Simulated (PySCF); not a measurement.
## Geometry relaxation, with input and output: CH3Cl3Si

CH3Cl3Si (methyltrichlorosilane), SMILES C[Si](Cl)(Cl)Cl, computed with PBE0-D3(BJ)/def2-SVP geometry optimisation, gas phase (PySCF 2.14.0).

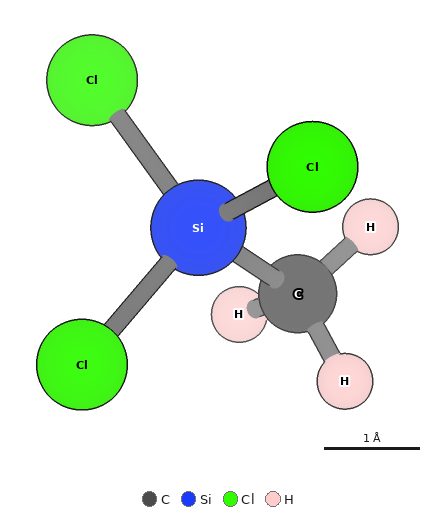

*The structure as given in the input (ball-and-stick view, seen at a tilt).*

Bond lengths as drawn: Cl–Si 2.02 Å, C–H 1.09 Å and C–Si 1.90 Å.

## Key numbers

- outcome: converged
- total energy: −1709.011255 hartree
- dipole moment: 2.11 D
- point group: C3v
- hardware: 1 CPU thread, shared host
- wall time: 35 s
- peak memory: 0.43 GiB

## The input
```
{"job": {"xc": "PBE0", "basis": "def2-SVP", "d3": "d3bj", "grid": 1, "kind": "geom"}, "charge": 0, "multiplicity": 1}
C     -1.040618    -0.194006     0.026478
Si     0.825086     0.158433    -0.030272
Cl     1.690536    -0.961370    -1.475955
Cl     1.154108     2.113347    -0.432415
Cl     1.671354    -0.295075     1.749756
H     -1.240202    -1.201820     0.379703
H     -1.553144     0.495030     0.691742
H     -1.489006    -0.095713    -0.958167
```

The first line tells a small driver script what to run in PySCF; the rest is the geometry in Å.

Run as:
```bash
OMP_NUM_THREADS=1 python <driver script> task.json out
```

## Output
```
step   0  E = -1709.00854129  max force = 0.031945
step   1  E = -1709.01095857  max force = 0.005157
step   2  E = -1709.01118422  max force = 0.001632
step   3  E = -1709.01122021  max force = 0.001319
step   4  E = -1709.01065670  max force = 0.006727
step   5  E = -1709.01109495  max force = 0.004213
step   6  E = -1709.01123477  max force = 0.001458
step   7  E = -1709.01124421  max force = 0.001274
step   8  E = -1709.01125571  max force = 0.000568
step   9  E = -1709.01125524  max force = 0.000231
optimisation converged
```

## Trajectory as extended XYZ (Å, eV, eV/Å), 10 frames, from step=0 to step=9
```
8
Properties=species:S:1:pos:R:3:forces:R:3 step=0 energy=-46504.49113
C    -1.0406   -0.1940    0.0265    1.0299   0.2045  -0.0269
Si    0.8251    0.1584   -0.0303   -1.6427  -0.3160   0.0348
Cl    1.6905   -0.9614   -1.4760    0.3054  -0.3475  -0.4568
Cl    1.1541    2.1134   -0.4324    0.1183   0.6106  -0.1239
Cl    1.6713   -0.2951    1.7498    0.2971  -0.1332   0.5699
H    -1.2402   -1.2018    0.3797    0.0647  -0.4983   0.1657
H    -1.5531    0.4950    0.6917   -0.1007   0.3853   0.3532
H    -1.4890   -0.0957   -0.9582   -0.0720   0.0946  -0.5160
8
Properties=species:S:1:pos:R:3:forces:R:3 step=1 energy=-46504.55691
C    -1.0337   -0.1969    0.0361   -0.1006  -0.0266  -0.0124
Si    0.7802    0.1497   -0.0379    0.2652   0.0479   0.0239
Cl    1.6967   -0.9783   -1.5045   -0.1375   0.1172   0.1584
Cl    1.1375    2.1395   -0.4544   -0.0759  -0.2194   0.0395
Cl    1.6891   -0.2896    1.7642   -0.1241   0.0508  -0.2078
H    -1.2158   -1.2289    0.3756    0.0545   0.0275  -0.0187
H    -1.5311    0.4933    0.7358    0.0677  -0.0122  -0.0075
H    -1.4888   -0.0722   -0.9593    0.0508   0.0147   0.0246
8
Properties=species:S:1:pos:R:3:forces:R:3 step=2 energy=-46504.56305
C    -1.0208   -0.2298    0.0584   -0.0839   0.0364  -0.0279
Si    0.7751    0.1806   -0.0564    0.0547  -0.0781   0.0487
Cl    1.6752   -0.9346   -1.5289   -0.0072   0.0271   0.0152
Cl    1.0592    2.1669   -0.4889   -0.0258  -0.0140   0.0030
Cl    1.7100   -0.2272    1.7278    0.0119   0.0259  -0.0423
H    -1.1569   -1.2720    0.3862    0.0353   0.0255  -0.0161
H    -1.5150    0.4375    0.7815    0.0151  -0.0248  -0.0099
H    -1.4982   -0.1022   -0.9256   -0.0002   0.0020   0.0292
8
Properties=species:S:1:pos:R:3:forces:R:3 step=3 energy=-46504.56403
C    -1.0133   -0.2520    0.0933    0.0186  -0.0117  -0.0173
Si    0.7699    0.1914   -0.0821   -0.0678   0.0064   0.0394
Cl    1.6481   -0.9025   -1.5755    0.0360  -0.0334  -0.0601
Cl    0.9738    2.1811   -0.5311    0.0082   0.0663  -0.0220
Cl    1.7753   -0.1734    1.6654    0.0510  -0.0111   0.0469
H    -1.1111   -1.3028    0.4037   -0.0115  -0.0039  -0.0031
H    -1.4874    0.3913    0.8491   -0.0078  -0.0095   0.0100
H    -1.5270   -0.1131   -0.8693   -0.0266  -0.0032   0.0062
8
Properties=species:S:1:pos:R:3:forces:R:3 step=4 energy=-46504.54869
C    -0.8970   -0.4641    0.2912    0.2284   0.1407  -0.1352
Si    0.6729    0.3517   -0.2351   -0.2929  -0.1360   0.1276
Cl    1.4715   -0.5901   -1.8522    0.1493  -0.1526  -0.3089
Cl    0.3552    2.3079   -0.7080   -0.0834   0.3169  -0.0974
Cl    2.0273    0.2832    1.2784    0.3459  -0.0060   0.3190
H    -0.7080   -1.5254    0.4927   -0.0478  -0.1068   0.0359
H    -1.2675    0.0268    1.1985   -0.1181   0.0022   0.0975
H    -1.6330   -0.3630   -0.5144   -0.1814  -0.0585  -0.0385
8
Properties=species:S:1:pos:R:3:forces:R:3 step=5 energy=-46504.56062
C    -0.9662   -0.3653    0.1905    0.1479   0.0677  -0.0428
Si    0.7295    0.2779   -0.1554   -0.1687  -0.0565   0.0230
Cl    1.5785   -0.7315   -1.7161    0.0869  -0.0689  -0.1552
Cl    0.6690    2.2668   -0.6248   -0.0170   0.1771  -0.0676
Cl    1.9258    0.0500    1.4823    0.1432  -0.0507   0.2166
H    -0.9133   -1.4308    0.4516   -0.0314  -0.0554   0.0130
H    -1.4053    0.1942    1.0270   -0.0693   0.0043   0.0457
H    -1.5922   -0.2387   -0.7024   -0.0916  -0.0175  -0.0327
8
Properties=species:S:1:pos:R:3:forces:R:3 step=6 energy=-46504.56442
C    -0.9722   -0.3512    0.1770    0.0750   0.0147  -0.0015
Si    0.7381    0.2678   -0.1410   -0.0738  -0.0115  -0.0155
Cl    1.5937   -0.7483   -1.7011    0.0467  -0.0234  -0.0507
Cl    0.7028    2.2607   -0.6205    0.0072   0.0683  -0.0118
Cl    1.9166    0.0182    1.5161    0.0255  -0.0185   0.0642
H    -0.9395   -1.4184    0.4391   -0.0191  -0.0262   0.0081
H    -1.4220    0.2104    1.0078   -0.0317   0.0000   0.0229
H    -1.5894   -0.2202   -0.7230   -0.0297  -0.0033  -0.0155
8
Properties=species:S:1:pos:R:3:forces:R:3 step=7 energy=-46504.56468
C    -0.9752   -0.3368    0.1834   -0.0111  -0.0154  -0.0488
Si    0.7403    0.2576   -0.1517    0.0142   0.0295   0.0655
Cl    1.5909   -0.7735   -1.7079    0.0001   0.0013  -0.0023
Cl    0.7376    2.2531   -0.6371   -0.0021  -0.0138   0.0021
Cl    1.9114   -0.0047    1.5150   -0.0103  -0.0013  -0.0204
H    -0.9568   -1.4036    0.4524    0.0013   0.0024  -0.0019
H    -1.4188    0.2325    1.0138    0.0171   0.0027  -0.0017
H    -1.5997   -0.2059   -0.7129   -0.0092  -0.0053   0.0074
8
Properties=species:S:1:pos:R:3:forces:R:3 step=8 energy=-46504.56499
C    -0.9753   -0.3444    0.1699   -0.0147   0.0036   0.0118
Si    0.7397    0.2662   -0.1375    0.0185  -0.0089  -0.0292
Cl    1.6043   -0.7618   -1.6905    0.0055   0.0196   0.0130
Cl    0.7327    2.2616   -0.6227   -0.0071  -0.0137   0.0110
Cl    1.9026    0.0072    1.5337   -0.0182  -0.0043  -0.0021
H    -0.9516   -1.4129    0.4321    0.0060   0.0057  -0.0027
H    -1.4306    0.2154    1.0005    0.0019  -0.0043  -0.0033
H    -1.5931   -0.2123   -0.7308    0.0082   0.0024   0.0015
8
Properties=species:S:1:pos:R:3:forces:R:3 step=9 energy=-46504.56498
C    -0.9736   -0.3452    0.1769    0.0029  -0.0026  -0.0042
Si    0.7389    0.2659   -0.1439   -0.0042  -0.0017  -0.0038
Cl    1.5980   -0.7605   -1.6992    0.0119   0.0058  -0.0031
Cl    0.7225    2.2599   -0.6313   -0.0011   0.0041   0.0062
Cl    1.9089    0.0110    1.5225   -0.0058  -0.0044   0.0058
H    -0.9464   -1.4137    0.4379   -0.0011  -0.0006  -0.0004
H    -1.4221    0.2140    1.0113   -0.0009  -0.0009   0.0006
H    -1.5974   -0.2124   -0.7193   -0.0017   0.0003  -0.0010
```

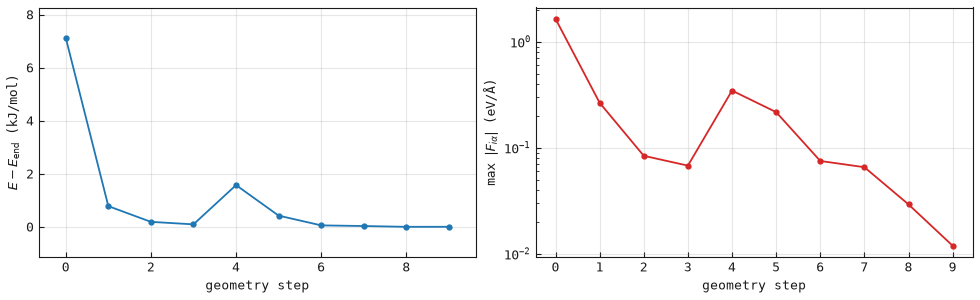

*Progress of the relaxation, step by step (steps are counted from 0).*

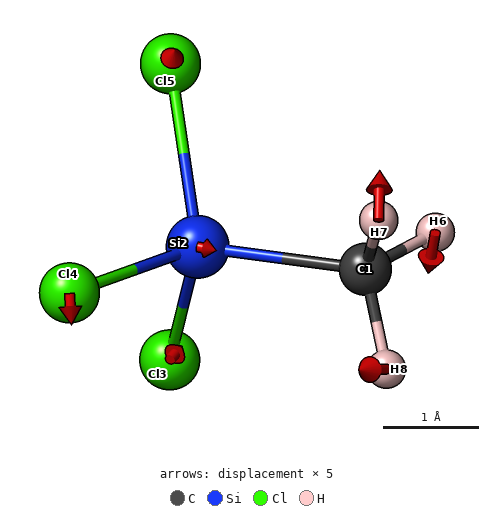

*The starting structure with the displacements as red arrows, magnified 5 times (ball-and-stick view, seen at a tilt). The two geometries are laid on each other by the best rigid fit.*

The largest moves after the best rigid fit, 0.12 Å, are those of H6, H7 and H8. Largest moves by element: H 0.12 Å, Cl 0.07 Å, Si 0.04 Å, C 0.01 Å. Among the contacts that change: C1–Si2 1.900 → 1.846 Å, Si2–Cl3 2.023 → 2.052 Å, C1–H6 1.086 → 1.100 Å. Over 9 geometry steps the energy falls by 7.13 kJ/mol. The largest force component goes from 1.6 to 0.012 eV/Å. (Atoms are counted from 1 in the order of the input.)

Hardware used: one thread of Arm Neoverse V2. The machine was shared with other jobs.
